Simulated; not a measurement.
```xyz
6

C    -1.2885    1.3709    0.1794
C    -1.2674    0.0450   -0.1384
C    -1.2479   -1.1707   -0.4301
Zn   -1.2167   -3.0581   -0.8841
H    -0.6808    2.0945   -0.3729
H    -1.9136    1.7470    0.9953
```

Geometry: B3LYP-D3(BJ)/def2-SVP.

Computed with isolated molecule in a Gaussian basis; Kohn-Sham density functional theory, functional PBE0.

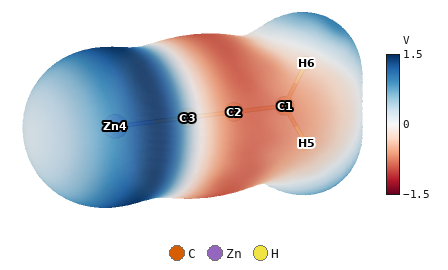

C$_{3}$H$_{2}$Zn (triplet). The electrostatic potential painted on the density surface at 0.002 e/bohr³, seen at a tilt; the colour scale runs from red (negative) to blue (positive).

Which sites attract a positive test charge, and which a negative one?

Answer. A positive charge is drawn to the negative regions and a negative charge to the positive ones. The most negative region (about −0.9 V, or −21 kcal/mol for a unit charge) lies over C2 and C3, the most positive (about +1.5 V, or +35 kcal/mol for a unit charge) over Zn4.

What dipole moment does the calculation give?

Answer. Its dipole moment is 0.52 D.

The run behind this (6 atoms in its input) took 9 s on 2 threads of Arm Neoverse V2. Command: `dft run input.yaml --threads 2 --pin off --max-ram 4350MiB --events-out events.jsonl --progress --plain --runs-dir runs`. The host was shared with other jobs. The program was a development build.
